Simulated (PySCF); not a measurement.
## NMR shielding calculation of C$_{2}$H$_{10}$OSi$_{3}$

System: C$_{2}$H$_{10}$OSi$_{3}$.
Method: GIAO PBE0/pcseg-1 NMR shielding, non-relativistic, gas phase (PySCF 2.14.0).

The run did not end well. The geometry comes from this level: GFN2-xTB.

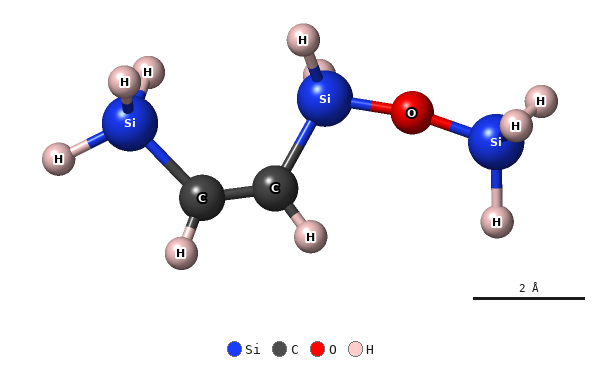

Figure 1. The structure (ball-and-stick view, seen at a tilt).

## What the run reported

- outcome: not converged
- total energy: −484.551680 hartree
- HOMO: −121.94 eV
- LUMO: −108.70 eV
- dipole moment: 799.92 D
- hardware: 1 CPU thread, shared host
- wall time: 61 s
- peak memory: 0.49 GiB

Some settings of this run were drawn to be unusual or wrong. The run did not converge. At least one of its steps failed, so the values that rest on that step are not results.

## Input file
```
{"job": {"kind": "nmr", "xc": "PBE0", "basis": "pcseg-1", "pop": false, "scf": {"diis": false, "aux": "sto-3g", "max_cycle": 76}}, "charge": 0, "multiplicity": 1}
Si    -3.125232    -0.019814     0.488611
C     -1.681774    -1.220706     0.593942
C     -0.399023    -0.925814     0.391040
Si     0.303137     0.759417    -0.062609
O      1.914386     0.676574     0.106818
Si     3.484645     0.309742     0.198424
H     -4.356444    -0.805672     0.348857
H     -3.205576     0.771943     1.719527
H     -2.970765     0.870558    -0.662890
H     -1.936456    -2.245399     0.853196
H      0.335870    -1.722020     0.492757
H      0.056632     1.094644    -1.467982
H     -0.123852     1.818510     0.852365
H      3.631086    -1.131855    -0.005832
H      4.146356     1.071417    -0.858334
H      3.919411     0.707419     1.535667
```

The first line tells a small driver script what to run in PySCF; the rest is the geometry in Å.

Launch command:
```bash
OMP_NUM_THREADS=1 python <driver script> task.json out
```

## Output
```
final grid: 123128 points
cycle   1  E = -1029.2698730421  dE = -2.333e-01  |g| = 4.923e-01  |ddm| = 4.282e+00
cycle   2  E = -1029.3237138568  dE = -5.384e-02  |g| = 4.028e-01  |ddm| = 9.139e-01
cycle   3  E = -1029.3149510928  dE =  8.763e-03  |g| = 4.741e-01  |ddm| = 7.607e-01
cycle   4  E = -1029.2826881945  dE =  3.226e-02  |g| = 6.138e-01  |ddm| = 9.261e-01
cycle   5  E = -1029.2527779173  dE =  2.991e-02  |g| = 7.344e-01  |ddm| = 1.106e+00
cycle   6  E = -1029.1555438580  dE =  9.723e-02  |g| = 9.871e-01  |ddm| = 1.486e+00
cycle   7  E = -1029.0900172625  dE =  6.553e-02  |g| = 1.159e+00  |ddm| = 1.759e+00
cycle   8  E = -1028.6949470278  dE =  3.951e-01  |g| = 1.716e+00  |ddm| = 2.584e+00
cycle   9  E = -1028.5451084692  dE =  1.498e-01  |g| = 1.960e+00  |ddm| = 3.044e+00
cycle  10  E = -1021.9617990041  dE =  6.583e+00  |g| = 3.549e+00  |ddm| = 8.140e+00
[... 56 cycles left out ...]
cycle  67  E = -596.3978370540  dE = -1.118e+02  |g| = 1.100e+01  |ddm| = 1.153e+02
cycle  68  E = -484.5516799090  dE =  1.118e+02  |g| = 1.435e+01  |ddm| = 1.153e+02
cycle  69  E = -596.3978370540  dE = -1.118e+02  |g| = 1.100e+01  |ddm| = 1.153e+02
cycle  70  E = -484.5516799090  dE =  1.118e+02  |g| = 1.435e+01  |ddm| = 1.153e+02
cycle  71  E = -596.3978370540  dE = -1.118e+02  |g| = 1.100e+01  |ddm| = 1.153e+02
cycle  72  E = -484.5516799090  dE =  1.118e+02  |g| = 1.435e+01  |ddm| = 1.153e+02
cycle  73  E = -596.3978370540  dE = -1.118e+02  |g| = 1.100e+01  |ddm| = 1.153e+02
cycle  74  E = -484.5516799090  dE =  1.118e+02  |g| = 1.435e+01  |ddm| = 1.153e+02
cycle  75  E = -596.3978370540  dE = -1.118e+02  |g| = 1.100e+01  |ddm| = 1.153e+02
cycle  76  E = -484.5516799090  dE =  1.118e+02  |g| = 1.435e+01  |ddm| = 1.153e+02
SCF not converged, last energy = -484.5516799090
```

Hardware used: one thread of Arm Neoverse N1. The machine was shared with other jobs.
